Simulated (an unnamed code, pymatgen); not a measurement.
**Powder indexing, worked**

The list is the powder pattern of one crystalline phase, taken with X-rays of λ = 0.8266 Å. It contains Au, S and H. Its calculated density is 4.74 g/cm³.

The pattern is calculated, not measured: kinematic powder X-ray diffraction, neutral independent atoms without anomalous dispersion, Lorentz-polarisation factor of an unpolarised beam without monochromator (pymatgen; no thermal factor). Listed are lines of intensity 0.1 or more between 0° and 20°.

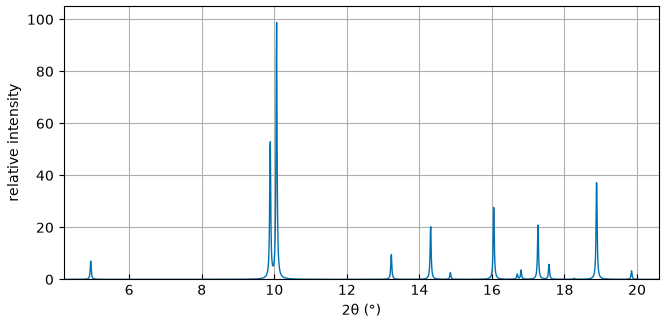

```csv
2θ (°),I
4.939,7.0
9.887,55.0
10.062,100.0
13.225,9.9
14.310,21.1
14.854,2.6
16.050,29.3
16.698,2.0
16.803,3.5
17.270,21.1
17.573,6.0
18.265,0.4
18.886,39.4
19.849,3.3
```

**Task.** Index the lines, give the cell and say what the absences tell of the space group.

A cell with orthorhombic axes accounts for every line: 1/d² = h²/a² + k²/b² + l²/c². Least squares over the listed lines gives 1/a² = 0.079952, 1/b² = 0.010869 and 1/c² = 0.034151 Å⁻².

| 2θ (°) | 1/d² obs | hkl | 1/d² calc |
| --- | --- | --- | --- |
| 4.939 | 0.01087 | 010 | 0.01087 |
| 9.887 | 0.04347 | 020 | 0.04347 |
| 10.062 | 0.04502 | 011 | 0.04502 |
| 13.225 | 0.07763 | 021 | 0.07763 |
| 14.310 | 0.09082 | 110 | 0.09082 |
| 14.854 | 0.09782 | 030 | 0.09782 |
| 16.050 | 0.11410 | 101 | 0.11410 |
| 16.698 | 0.12343 | 120 | 0.12343 |
| 16.803 | 0.12497 | 111 | 0.12497 |
| 17.270 | 0.13196 | 031 | 0.13197 |
| 17.573 | 0.13660 | 002 | 0.13660 |
| 18.265 | 0.14748 | 012 | 0.14747 |
| 18.886 | 0.15758 | 121 | 0.15758 |
| 19.849 | 0.17390 | 040 | 0.17390 |

Cell: a = 3.5366 Å, b = 9.5921 Å, c = 5.4113 Å; volume 183.6 Å³. The axes may be named in another order, which changes the symbols below.

In the true structure no condition holds for general hkl: the lattice is primitive. Further conditions: h0l: h+l=2n (conditions on zones mark glide planes, those on rows screw axes). Absences alone leave P2_1nm, Pmn2_1 and Pmnm; intensities must choose among them.

The cell's mass is ρV/1.6605 = 524 u, which 2 × HAuS2 (262.10 u each) matches.

Structure used (HAuS₂, Pmn2_1 (no. 31)):

```
site  atom    x       y       z
  2a    Au    0  0.7729  0.2806
  2a     S    0  0.1249  0.0045
  2a     S    0  0.3368  0.5547
  2a     H  1/2  0.7505  0.8453
```

The structure is made up (other elements in a known structure type) and was relaxed with DFT (PBE) in that symmetry; it need not be stable.

Measured cost of the runs behind these results (HAuS2), all on 4 threads of Intel Xeon Platinum 8559C (Emerald Rapids), shared host:

| program | run | level | atoms | k-mesh | cutoff | wall time |
| --- | --- | --- | --- | --- | --- | --- |
| pymatgen | X-ray powder pattern | – | – | – | – | 1.1 s |
| unnamed code | cell relaxation | PBE | 8 | 7×3×5 | 420 eV | 30 s |

[Logs are printed without paths, hosts, clocks, repeated set-up lines and the standing remarks that a program may print on its own settings, such as how far it seeks lower states.]

[A formula made up here can match a known compound.]
